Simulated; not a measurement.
# ScSi8: a trial structure relaxed, part 3 of 3

The task: take a trial cell of ScSi8 to zero force and stress.

DFT PBE, scalar-relativistic, plane waves, PAW. The steps go on from the part before.

## 4. Spin check on a coarse mesh

The input, input.yaml:

```yaml
crystal:
  lattice:
    - [7.3049540729, 0.0, 0.0]
    - [-3.6524770364, 6.3262758006, 0.0]
    - [0.0, 0.0, 3.414567934]
  atoms:
    - { symbol: Sc, position: [0.0, 0.0, 0.0], spin: 1.0 }
    - { symbol: Si, position: [0.8107616416, 0.1892383584, 0.5] }
    - { symbol: Si, position: [0.8107616416, 0.6215232831, 0.5] }
    - { symbol: Si, position: [0.3784767169, 0.1892383584, 0.5] }
    - { symbol: Si, position: [0.1892383584, 0.8107616416, 0.5] }
    - { symbol: Si, position: [0.1892383584, 0.3784767169, 0.5] }
    - { symbol: Si, position: [0.6215232831, 0.8107616416, 0.5] }
    - { symbol: Si, position: [0.3333333333, 0.6666666667, 0.0] }
    - { symbol: Si, position: [0.6666666667, 0.3333333333, 0.0] }
basis:
  ecutwfc: 420
kpoints:
  mp_grid: { grid: [3, 3, 6] }
hamiltonian:
  xc: pbe
scf:
  occupations: { method: gaussian, width: 0.1 }
  lower_state_search: "off"
output:
  forces: true
  stress: true
  eigenvalues: true
  populations: true
magnetization:
  spin_polarized: true
```

Command:

```
dft run input.yaml --threads 1 --pin off --max-ram 2560MiB --backend cpu --events-out ev --progress --plain --runs-dir out
```

Standard output (excerpt; [...] marks lines left out):

```text
[...]
SCF converged after 15 iterations
Magnetization: -0.0000 μB (21.5000 up, 21.5000 down)
Absolute magnetization: 0.0000 μB (∫|ρ↑−ρ↓|, with the PAW one-centre terms)
Spin contamination: 0.0000 ħ² per cell (⟨S²⟩ above its minimum at these occupations)
[...]
Free energy (F): -7220.820903 eV
[...]
E sigma→0 (E₀):  -7220.814417 eV
Entropy (-TS):   -0.012970 eV (-1.441 meV/atom)
Fermi energy:    8.633589 eV
[...]
--- Band table (eV; the first three rows and the last of 24) ---
[...]
--- Löwdin populations: 9 sites ---
  site symbol       q [e]    m [muB]
     0     Sc     10.3218    -0.0000
     1     Si      4.0497    -0.0000
     2     Si      4.0497    -0.0000
     3     Si      4.0497    -0.0000
     4     Si      4.0497    -0.0000
     5     Si      4.0497    -0.0000
     6     Si      4.0497    -0.0000
     7     Si      3.9104     0.0000
     8     Si      3.9104     0.0000
  spilling = 0.013011 (of n_electrons = 43.000000)
```

It took 16 s on 1 thread of Intel Xeon, shared host; peak memory 0.48 GiB.

Per atom:

```
atom  Löwdin electrons
 Sc1             10.32
 Si2              4.05
 Si3              4.05
 Si4              4.05
 Si5              4.05
 Si6              4.05
 Si7              4.05
 Si8              3.91
 Si9              3.91
```

The Löwdin counts miss 0.56 of the 43 electrons, which the atomic orbitals do not span, so they are no charges.

The same cell is solved with trial moments on Sc. The largest site moment that stays is 0.00 μB and the cell's total 0.00 μB. The workflow keeps spin only above 0.25 μB on a site, so the next run goes without spin.

## 5. Full relaxation

The end of the coarse run is made exact in the group found at a tolerance of 0.06 Å and reduced to its primitive cell.

input.yaml, as its differences from that of step 4:

```diff
@@ -6,3 +6,3 @@
   atoms:
-    - { symbol: Sc, position: [0.0, 0.0, 0.0], spin: 1.0 }
+    - { symbol: Sc, position: [0.0, 0.0, 0.0] }
     - { symbol: Si, position: [0.8107616416, 0.1892383584, 0.5] }
@@ -18,3 +18,3 @@
 kpoints:
-  mp_grid: { grid: [3, 3, 6] }
+  mp_grid: { grid: [6, 6, 12] }
 hamiltonian:
@@ -23,3 +23,2 @@
   occupations: { method: gaussian, width: 0.1 }
-  lower_state_search: "off"
 output:
@@ -28,4 +27,6 @@
   eigenvalues: true
-  populations: true
-magnetization:
-  spin_polarized: true
+relax:
+  adjacent_minimum: "off"
+  f_tol: 0.01
+  max_steps: 80
+  cell: { stress_tol: 0.05 }
```

Command:

```
dft run input.yaml --threads 1 --pin off --max-ram 2560MiB --backend cpu --events-out ev --progress --plain --runs-dir out
```

Standard output:

```text
Warning: RAYON_NUM_THREADS=1 ignored (pool sized by the plan → 1); use --threads N
[... 9 set-up lines as earlier in the session ...]
Crystal: 9 atoms, lattice volume = 157.798 Å³
Basis set: ecut = 420 eV, 3071 PW (Γ), exchange–correlation on 100×100×48 points (8 copies of the dense FFT grid, shifted against one another)
Bands: 31, of which v1, the nominal top of the filled ones, is band 22 counted from 1 (21 counted from 0)
[... 1 set-up line as earlier in the session ...]
Space group: P6/mmm (ITA 191), of the structure as read, at distance tolerance 5.4e-5 Å
k-points: 49 of 432
[... 8 set-up lines as earlier in the session ...]
SCF iter   1: F=—  HF=-7220.739984 eV  |F-HF|=—  |Δ(HF+E_count)|=         —  Δρ=3.74e-3  dr2=3.27e-2  ethr=1.77e-3  ⟨swp⟩=7.5  Hψ=8159  notcnv=0
preconditioner: auto → Kerker (q_TF=auto, 2.197 Å⁻¹)  [metal: Δε(μ)=0.007 eV  Ē_g=7.002 eV  σ=0.100 eV  W_gap=0.04  n_scr=32 (ndim 8)  ℏωp=17.5 eV  f_vac=0.000  D(μ)=5.38/eV (n_scr^D=32)]
SCF iter   2: F=—  HF=-7220.737569 eV  |F-HF|=—  |Δ(HF+E_count)|=   2.42e-3  Δρ=2.19e-3  dr2=1.10e-2  ethr=7.61e-5  ⟨swp⟩=1.0  Hψ=1912  notcnv=0
SCF iter   3: F=—  HF=-7220.736303 eV  |F-HF|=—  |Δ(HF+E_count)|=   1.27e-3  Δρ=2.69e-4  dr2=1.80e-4  ethr=2.57e-5  ⟨swp⟩=2.6  Hψ=2191  notcnv=0
SCF iter   4: F=—  HF=-7220.736341 eV  |F-HF|=—  |Δ(HF+E_count)|=   3.83e-5  Δρ=1.02e-4  dr2=2.64e-5  ethr=4.19e-7  ⟨swp⟩=2.2  Hψ=2188  notcnv=0
SCF iter   5: F=—  HF=-7220.736340 eV  |F-HF|=—  |Δ(HF+E_count)|=   1.16e-6  Δρ=2.47e-5  dr2=1.67e-6  ethr=6.13e-8  ⟨swp⟩=2.1  Hψ=2103  notcnv=0
SCF iter   6: F=-7220.736342 eV  HF=-7220.736342 eV  |F-HF|=1.13e-8  |Δ(HF+E_count)|=   1.26e-6  Δρ=3.92e-6  dr2=2.87e-8  ethr=2.33e-10  ⟨swp⟩=8.7  Hψ=8052  notcnv=0
SCF 1 converged in 6 iterations: F = -7220.736342 eV  dr2 = 2.87e-8
relax step   1: F+E_penalty+E_count = -7220.73634156 eV  Δ(F+E_penalty+E_count) = +0.000e0 eV  max|allowed force component| = 1.044e-2 eV/Å  Δτ_max = 0.0000 Å  P = +0.034 GPa  Ω = 157.798 Å³  (6 SCF iters, dr2 threshold 1.00e-7 eV, accepted)
Crystal: 9 atoms, lattice volume = 158.112 Å³
Basis set: ecut = 420 eV, 3083 PW (Γ), exchange–correlation on 100×100×48 points (8 copies of the dense FFT grid, shifted against one another)
[... 2 set-up lines as earlier in the session ...]
iter 1 solved again at ethr=2.48e-5 eV; its pass at ethr=3.10e-3 eV (dr2=1.07e-2 eV) is discarded
SCF iter   1: F=—  HF=-7220.741474 eV  |F-HF|=—  |Δ(HF+E_count)|=         —  Δρ=1.61e-3  dr2=1.03e-2  ethr=2.48e-5  ⟨swp⟩=1.6  Hψ=7815  notcnv=0
preconditioner: auto → Kerker (q_TF=auto, 2.196 Å⁻¹)  [metal: Δε(μ)=0.012 eV  Ē_g=7.010 eV  σ=0.100 eV  W_gap=0.07  n_scr=32 (ndim 8)  ℏωp=17.5 eV  f_vac=0.000  D(μ)=5.25/eV (n_scr^D=32)]
SCF iter   2: F=—  HF=-7220.740603 eV  |F-HF|=—  |Δ(HF+E_count)|=   8.70e-4  Δρ=8.86e-4  dr2=3.14e-3  ethr=2.39e-5  ⟨swp⟩=1.0  Hψ=1520  notcnv=0
SCF iter   3: F=—  HF=-7220.740212 eV  |F-HF|=—  |Δ(HF+E_count)|=   3.91e-4  Δρ=9.40e-5  dr2=1.57e-5  ethr=7.29e-6  ⟨swp⟩=1.8  Hψ=1608  notcnv=0
SCF iter   4: F=—  HF=-7220.740206 eV  |F-HF|=—  |Δ(HF+E_count)|=   6.38e-6  Δρ=2.52e-5  dr2=1.24e-6  ethr=3.66e-8  ⟨swp⟩=2.4  Hψ=2427  notcnv=0
iter 5 did not close the SCF: its close was put off for the readings that it lacked (scf_convergence_deferred on its scf_iter line)
SCF iter   5: F=-7220.740206 eV  HF=-7220.740206 eV  |F-HF|=3.69e-8  |Δ(HF+E_count)|=   1.13e-7  Δρ=5.47e-6  dr2=1.23e-7  ethr=2.87e-9  ⟨swp⟩=2.2  Hψ=2167  notcnv=0
SCF iter   6: F=-7220.740206 eV  HF=-7220.740206 eV  |F-HF|=3.60e-9  |Δ(HF+E_count)|=   1.25e-8  Δρ=1.78e-6  dr2=7.56e-9  ethr=2.85e-10  ⟨swp⟩=3.4  Hψ=5779  notcnv=0
the search or the solves at the SCF's close seem to have found levels that the self-consistency loop had missed (the run counts 3). By its estimate they hold under 1e-12 electrons; where the run keeps them, the occupations were computed again with them
SCF 2 converged in 6 iterations: F = -7220.740206 eV  dr2 = 7.56e-9
relax step   2: F+E_penalty+E_count = -7220.74020598 eV  Δ(F+E_penalty+E_count) = -3.864e-3 eV  max|allowed force component| = 6.522e-2 eV/Å  Δτ_max = 0.0076 Å  P = -0.105 GPa  Ω = 158.112 Å³  energy of the carried Pulay correction = -4.641e-5 eV  (6 SCF iters, dr2 threshold 9.00e-7 eV, accepted)
Crystal: 9 atoms, lattice volume = 158.105 Å³
iter 1 solved again at ethr=7.83e-6 eV; its pass at ethr=3.10e-3 eV (dr2=3.37e-3 eV) is discarded
SCF iter   1: F=—  HF=-7220.742089 eV  |F-HF|=—  |Δ(HF+E_count)|=         —  Δρ=7.54e-4  dr2=3.71e-3  ethr=7.83e-6  ⟨swp⟩=2.3  Hψ=7331  notcnv=0
preconditioner: auto → Kerker (q_TF=auto, 2.196 Å⁻¹)  [metal: Δε(μ)=0.010 eV  Ē_g=7.000 eV  σ=0.100 eV  W_gap=0.06  n_scr=32 (ndim 8)  ℏωp=17.5 eV  f_vac=0.000  D(μ)=5.15/eV (n_scr^D=32)]
SCF iter   2: F=—  HF=-7220.741662 eV  |F-HF|=—  |Δ(HF+E_count)|=   4.27e-4  Δρ=4.20e-4  dr2=1.10e-3  ethr=7.83e-6  ⟨swp⟩=1.0  Hψ=1520  notcnv=0
SCF iter   3: F=—  HF=-7220.741470 eV  |F-HF|=—  |Δ(HF+E_count)|=   1.92e-4  Δρ=4.55e-5  dr2=3.82e-6  ethr=2.55e-6  ⟨swp⟩=2.1  Hψ=1973  notcnv=0
SCF iter   4: F=—  HF=-7220.741462 eV  |F-HF|=—  |Δ(HF+E_count)|=   8.06e-6  Δρ=1.06e-5  dr2=1.80e-7  ethr=8.89e-9  ⟨swp⟩=2.2  Hψ=2361  notcnv=0
iter 5 did not close the SCF: its close was put off for the readings that it lacked (scf_convergence_deferred on its scf_iter line)
SCF iter   5: F=-7220.741462 eV  HF=-7220.741462 eV  |F-HF|=3.10e-9  |Δ(HF+E_count)|=   2.20e-8  Δρ=2.10e-6  dr2=1.24e-8  ethr=4.18e-10  ⟨swp⟩=2.6  Hψ=2606  notcnv=0
SCF iter   6: F=-7220.741462 eV  HF=-7220.741462 eV  |F-HF|=2.27e-10  |Δ(HF+E_count)|=   1.76e-9  Δρ=6.00e-7  dr2=1.08e-9  ethr=2.89e-11  ⟨swp⟩=1.9  Hψ=4927  notcnv=0
SCF 3 converged in 6 iterations: F = -7220.741462 eV  dr2 = 1.08e-9
relax step   3: F+E_penalty+E_count = -7220.74146196 eV  Δ(F+E_penalty+E_count) = -1.256e-3 eV  max|allowed force component| = 4.689e-3 eV/Å  Δτ_max = 0.0055 Å  P = +0.004 GPa  Ω = 158.105 Å³  energy of the carried Pulay correction = -4.529e-5 eV  (6 SCF iters, dr2 threshold 2.66e-7 eV, accepted)
Initial wavefunctions: pseudopotential atomic-orbital guess (no wavefunctions were taken with the density)
iter 1 solved again at ethr=6.30e-8 eV; its pass at ethr=3.10e-3 eV (dr2=2.71e-5 eV) is discarded
SCF iter   1: F=—  HF=-7220.741540 eV  |F-HF|=—  |Δ(HF+E_count)|=         —  Δρ=1.17e-5  dr2=2.14e-8  ethr=6.30e-8  ⟨swp⟩=3.3  Hψ=12324  notcnv=0
preconditioner: auto → Kerker (q_TF=auto, 2.196 Å⁻¹)  [metal: Δε(μ)=0.009 eV  Ē_g=7.003 eV  σ=0.100 eV  W_gap=0.05  n_scr=32 (ndim 8)  ℏωp=17.5 eV  f_vac=0.000  D(μ)=5.15/eV (n_scr^D=32)]
SCF iter   2: F=—  HF=-7220.741533 eV  |F-HF|=—  |Δ(HF+E_count)|=   7.05e-6  Δρ=6.12e-6  dr2=6.01e-9  ethr=4.98e-11  ⟨swp⟩=2.8  Hψ=2818  notcnv=0
SCF iter   3: F=—  HF=-7220.741533 eV  |F-HF|=—  |Δ(HF+E_count)|=   1.09e-7  Δρ=7.61e-7  dr2=2.45e-10  ethr=1.40e-11  ⟨swp⟩=2.0  Hψ=2479  notcnv=0
iter 4 did not close the SCF: its close was put off for the readings that it lacked (scf_convergence_deferred on its scf_iter line)
SCF iter   4: F=-7220.741533 eV  HF=-7220.741533 eV  |F-HF|=3.37e-11  |Δ(HF+E_count)|=   1.33e-9  Δρ=1.89e-7  dr2=5.15e-11  ethr=1.00e-12  ⟨swp⟩=2.5  Hψ=2448  notcnv=0
iter 5 did not close the SCF: its close was put off for the readings that it lacked (scf_convergence_deferred on its scf_iter line)
SCF iter   5: F=-7220.741533 eV  HF=-7220.741533 eV  |F-HF|=2.73e-12  |Δ(HF+E_count)|=  3.82e-11  Δρ=4.29e-8  dr2=4.51e-12  ethr=1.00e-12  ⟨swp⟩=1.0  Hψ=1519  notcnv=0
iter 6 did not close the SCF: its close was put off for the readings that it lacked (scf_convergence_deferred on its scf_iter line)
SCF iter   6: F=-7220.741533 eV  HF=-7220.741533 eV  |F-HF|=0.00e0  |Δ(HF+E_count)|=  2.73e-12  Δρ=1.81e-8  dr2=3.98e-13  ethr=1.00e-12  ⟨swp⟩=1.0  Hψ=1519  notcnv=0
iter 7 did not close the SCF: its close was put off for the readings that it lacked (scf_convergence_deferred on its scf_iter line)
SCF iter   7: F=-7220.741533 eV  HF=-7220.741533 eV  |F-HF|=2.73e-12  |Δ(HF+E_count)|=  1.82e-12  Δρ=5.20e-9  dr2=2.49e-14  ethr=1.00e-12  ⟨swp⟩=1.0  Hψ=1519  notcnv=0
SCF iter   8: F=-7220.741533 eV  HF=-7220.741533 eV  |F-HF|=0.00e0  |Δ(HF+E_count)|=  9.09e-13  Δρ=1.93e-9  dr2=3.91e-15  ethr=1.00e-12  ⟨swp⟩=1.6  Hψ=3668  notcnv=0
SCF 4 converged in 8 iterations: F = -7220.741533 eV  dr2 = 3.91e-15
relax step   4: F+E_penalty+E_count = -7220.74153310 eV  Δ(F+E_penalty+E_count) = -7.114e-5 eV  max|allowed force component| = 4.715e-3 eV/Å  Δτ_max = 0.0000 Å  P = +0.005 GPa  Ω = 158.105 Å³  stress off target by 4.46e-2 GPa  SCF on the basis re-selected at this cell (its energy is not comparable with the rows above)  (8 SCF iters)
basis re-selected at this cell: Δ(F+E_penalty+E_count) = -7.114e-5 eV, ΔP = +0.001 GPa vs the last step (what re-selecting the basis moved, of the pressure what is left beyond the Pulay correction that the steps carried, after the strain that the cell walked since its last selection, with what the two solves' SCF thresholds leave and, on support functions, any second-order correction that the steps lacked; it is no measure of the basis error at this ecutwfc). This SCF's stress stands 4.46e-2 GPa from its target on what of the cell is left free (relax.cell.stress_tol is 5.00e-2 GPa) and its largest allowed force component is 4.72e-3 eV/Å (relax.f_tol is 1.00e-2 eV/Å): within both
SCF converged after 8 iterations
Free energy (F): -7220.741533 eV
Harris-Foulkes:  -7220.741533 eV  (|F-HF|=0.00e0)
Internal energy: -7220.715789 eV  (E = F + TS)
E sigma→0 (E₀):  -7220.728661 eV
Entropy (-TS):   -0.025744 eV (-2.860 meV/atom)
Fermi energy:    8.669213 eV
--- Per-component energies (eV) ---
  E_band       = -74.892748
  E_kinetic    = 586.400274
  E_local      = -1242.545205  (includes V_loc(G=0)·N_el)
  E_nonlocal   = 288.022524
  E_hartree    = 467.141835
  E_xc         = -548.655117
  E_vxc        = -506.961788  (∫ρ·V_xc dr)
  E_paw        = -5055.663306  (= ΣΔE_a)
  E_vpaw       = -134.092288  (= ΣTr[D̂ρ^β])
  E_aug_tail   = 0.000065  (compensation charges beyond the density's cutoff)
  E_ewald      = -1715.416859
  E_smearing   = -0.025744  (= −TS)
  E_closure    = -0.000000  (closes the sum)
  Σ components = -7220.741533   (vs F -7220.741533, Δ=0.00e0)
--- Forces (eV/Å), atoms counted from 1 ---
  atom   1  Sc     0.00000000    -0.00000000     0.00000000
  atom   2  Si    -0.00408347     0.00235759     0.00000000
  atom   3  Si    -0.00000000    -0.00471519     0.00000000
  atom   4  Si     0.00408347     0.00235759     0.00000000
  atom   5  Si     0.00408347    -0.00235759     0.00000000
  atom   6  Si     0.00000000     0.00471519     0.00000000
  atom   7  Si    -0.00408347    -0.00235759     0.00000000
  atom   8  Si    -0.00000000    -0.00000000     0.00000000
  atom   9  Si     0.00000000     0.00000000     0.00000000
  max |Σ_I F_I| component: 5.44e-17 eV/Å
--- Stress (GPa, compression-positive) ---
        0.029630       0.000000       0.000000
        0.000000       0.029630       0.000000
        0.000000       0.000000      -0.044559
  P = ⅓ Tr σ = 0.0049 GPa (0.049 kbar)
--- Band table (eV; the first three rows and the last of 49) ---
  k-point 0: bands = ["-40.9677", "-19.6421", "-19.6421", "-19.5552", "-4.0410", "-2.0036", "-0.6784", "-0.6784", "0.2866", "0.2866", "0.6874", "6.0029", "6.0029", "6.0922", "6.8983", "7.4880", "7.4880", "7.8883", "8.1149", "8.1149", "8.2362", "8.8342", "8.8342", "9.1423", "10.0130", "11.2073", "11.2073", "11.4542", "11.5747", "11.5747", "11.7965"]
  k-point 1: bands = ["-40.9670", "-19.6408", "-19.6408", "-19.5647", "-3.9620", "-1.9206", "-0.6233", "-0.6233", "0.3593", "0.3593", "0.7504", "5.9879", "5.9879", "6.0013", "6.1362", "7.3942", "7.5291", "7.5291", "7.9756", "8.1376", "8.1376", "8.6337", "8.6337", "9.9691", "10.1776", "10.3003", "10.3003", "11.2313", "11.2313", "11.3859", "12.1870"]
  k-point 2: bands = ["-40.9650", "-19.6374", "-19.6374", "-19.5905", "-3.7273", "-1.6721", "-0.4633", "-0.4633", "0.5747", "0.5747", "0.9195", "4.6088", "5.8951", "5.8951", "5.9612", "6.2614", "7.5190", "7.5190", "8.1173", "8.1497", "8.1497", "8.1804", "8.1804", "9.3637", "9.3637", "10.2234", "10.4410", "10.5418", "10.5418", "11.2252", "12.4766"]
  k-point 48: bands = ["-40.9571", "-19.6947", "-19.6233", "-19.6233", "-1.0034", "-1.0034", "-0.6911", "0.4168", "0.4168", "1.7635", "1.7635", "3.1288", "4.6993", "4.7189", "4.7189", "4.9465", "4.9465", "5.7657", "6.5002", "6.8814", "6.8814", "7.5172", "8.2838", "8.3091", "8.3091", "10.0728", "10.0728", "11.3551", "11.3551", "11.7803", "12.5146"]
--- Relaxed structure (3 steps of the walk, 3 accepted, 1 SCFs on fresh bases) ---
  F+E_penalty+E_count = -7220.74153310 eV   max|allowed force component| = 4.715e-3 eV/Å   (the final SCF, on the basis selected at the relaxed cell)
  cell:  # Å, volume = 158.1048 Å³
    - [7.26695518005927, -2.871732723351932e-11, 0.0]
    - [-3.633477590004765, 6.293367794108607, 0.0]
    - [0.0, 0.0, 3.4570798829987983]
  atoms:
    - { symbol: Sc, position: [-4.8963136727104476e-20, 7.616924196609691e-21, 0.0] }
    - { symbol: Si, position: [0.8105955013675286, 0.18940449863247139, 0.5] }
    - { symbol: Si, position: [0.8105955013675286, 0.621191002735057, 0.5] }
    - { symbol: Si, position: [0.3788089972649428, 0.18940449863247133, 0.5] }
    - { symbol: Si, position: [0.1894044986324713, 0.8105955013675283, 0.5] }
    - { symbol: Si, position: [0.18940449863247136, 0.37880899726494277, 0.5] }
    - { symbol: Si, position: [0.621191002735057, 0.8105955013675282, 0.5] }
    - { symbol: Si, position: [0.3333333333333333, 0.6666666666666667, 0.0] }
    - { symbol: Si, position: [0.6666666666666667, 0.3333333333333333, 0.0] }
```

It took 64 s on 1 thread of Intel Xeon, shared host; peak memory 0.55 GiB.

Relaxation path:

| step | E - E(step 1) (eV/cell) | largest force component (eV/Å) | pressure (GPa) | volume (Å³) |
| --- | --- | --- | --- | --- |
| 1 | 0.0000 | 0.0104 | 0.03 | 157.80 |
| 2 | -0.0039 | 0.0652 | -0.10 | 158.11 |
| 3 | -0.0051 | 0.0047 | 0.00 | 158.10 |
| 4 | -0.0052 | 0.0047 | 0.00 | 158.10 |

Step 1 is the start. Step 4 repeats the geometry before it on a plane-wave basis chosen anew for that cell, so its energy need not be comparable with the rows above.

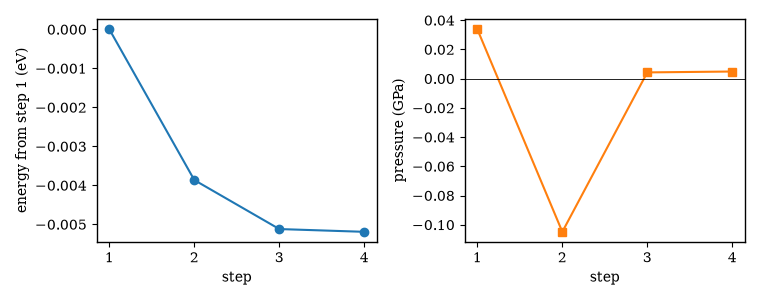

Energy and pressure along the relaxation.

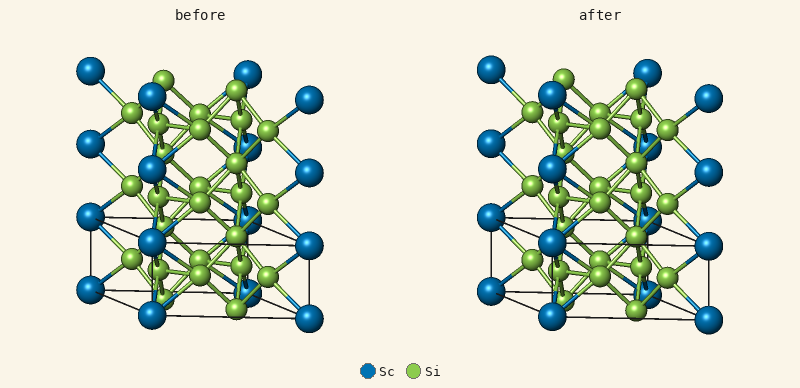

Before and after, at one scale. The change is too small to see at this scale.

|  | before | after | change |
| --- | --- | --- | --- |
| a (Å) | 7.305 | 7.267 | -0.5 % |
| b (Å) | 7.305 | 7.267 | -0.5 % |
| c (Å) | 3.415 | 3.457 | +1.2 % |
| volume (Å³/atom) | 17.53 | 17.57 | +0.2 % |
| shortest distance (Å) | 2.394 | 2.384 | -0.4 % |
| space group (0.01 Å) | P6/mmm | P6/mmm | same |

Forces and stress were held to the start's 24 operations: a distortion of lower symmetry was not tested.

## 6. What came out

The summary covers parts 1 to 3. Changes of volume or cell count from the first structure of part 1.

| quantity | value |
| --- | --- |
| symmetry at the end (tolerance 0.05 Å) | space group P6/mmm (No. 191) |
| conventional cell | a = 7.267 Å, b = 7.267 Å, c = 3.457 Å, α = 90.00°, β = 90.00°, γ = 120.00° |
| volume | 17.57 Å³/atom |
| energy over the elements | +0.17 eV/atom |
| gap on the mesh | none (metal) |

What this shows: The space group P6/mmm (No. 191) is kept, and the volume per atom grows by 36.9 % from the first guess. With a positive formation energy it can't be a ground state. No finished test with a distortion of lower symmetry is shown, so the end may be a saddle point. Other magnetic orders were not searched.
